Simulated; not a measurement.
## SnBr2 (model cell, started as fluorite), mode at q = (0, -0.5, -0.5) of 39.3i cm⁻¹, pattern of space group no. 11: energy from the parent against largest atomic shift, fitted and tested on a withheld row

System: SnBr2 (model cell, started as fluorite), mode at q = (0, -0.5, -0.5) of 39.3i cm⁻¹, pattern of space group no. 11, 2 Sn and 4 Br in the cell. Cell as run: a = 5.183, b = 5.183, c = 7.329 Å, angles 90.0, 90.0, 90.0°, 6 atoms. From the study “What SnBr2 (model cell, started as fluorite) distorts into”.

Method: DFT PBE, scalar-relativistic, plane waves, PAW; PAW set soft_1. Settings shared by all rows: cutoff 420 eV. Each path keeps the symmetry of its pattern, so a lower phase may lie along a pattern not tried. Spin-orbit coupling is left out, which can matter for the heavy elements here. The starting cell was built on a prototype and not taken from a measurement, so the phase need not exist.

Computed values, one withheld:

```
largest atomic shift (Å)  energy from the parent (meV/atom)
                       0                               0.00
                    0.04                              -0.18
                    0.08                              -0.71
                    0.14                                  ?
                    0.22                              -4.01
                    0.32                              -4.91
                    0.45                               2.71
                     0.6                              36.80
```

Choose a law, fit it, and give the withheld energy from the parent (largest atomic shift = 0.14 Å).

**Law.** Measured from the parent, where it is zero, the energy is expanded in even powers of the amplitude, as for a mode whose two signs are alike. In symbols, E = c2 u² + c4 u⁴ + c6 u⁶, with energy from the parent in meV/atom.

**Fit.** Least squares on 6 rows gives c2 = -114.789, c4 = 671.791 and c6 = -191.624.

```
largest atomic shift (Å)  computed     fit  computed − fit
                    0.04     -0.18  -0.182           0.002
                    0.08     -0.71  -0.707          -0.003
                    0.22     -4.01  -4.004          -0.006
                    0.32     -4.91  -4.916           0.006
                    0.45      2.71   2.712          -0.002
                     0.6     36.80  36.800           0.000
```

The quadratic term is negative, so the parent is unstable along this mode; the fit's minimum lies at u = 0.298 Å, 5.03 meV/atom down.

**Prediction.** At largest atomic shift = 0.14 Å the law predicts -1.993 meV/atom. The computed value is -2.00 meV/atom, within one unit of its last digit of the prediction. The row lies between fitted rows, so this is an interpolation. The miss is of the size of the rounding of the printed values.

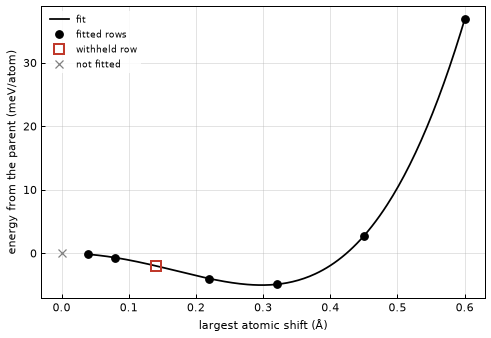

The rows, the fitted law and the withheld row.

Wall times in the study that this comes from, which may hold more runs than are used here (PBE, SnBr2, cutoff 420 eV), all on 4 threads of Arm Neoverse V1, shared host:

| run | atoms | k-mesh | q-mesh | runs | wall time |
| --- | --- | --- | --- | --- | --- |
| SCF | 3 | 4×4×4 | – | 1 | 0.44 s |
| cell relaxation | 3 | 6×6×6 | – | 1 | 1.9 s |
| cell relaxation | 3 | 8×8×8 | – | 1 | 2.7 s |
| DFPT phonons and Raman tensors | 3 | 8×8×8 | – | 1 | 2.3 min |
| DFPT phonons | 3 | 8×8×8 | 4×4×4 | 1 | 3.4 min |
| SCF | 6 | 6×6×4 | – | 23 | 3.2 to 7 s each |
| cell relaxation | 6 | 6×6×4 | – | 2 | 40 s to 1.9 min each |
| cell relaxation | 6 | 6×4×4 | – | 1 | 43 s |
| DFPT phonons and Raman tensors | 6 | 6×4×4 | – | 1 | 7.7 min |
| cell relaxation | 6 | 4×4×4 | – | 1 | 13 s |
| DFPT phonons and Raman tensors | 6 | 4×4×4 | – | 1 | 10 min |

[Logs are printed without paths, hosts, clocks, repeated set-up lines and the standing remarks that a program may print on its own settings, such as how far it seeks lower states.]

[Hosts, paths, dates, database ids (printed as entryN), source tags and the programs' standing remarks are cut or masked in the printed files.]
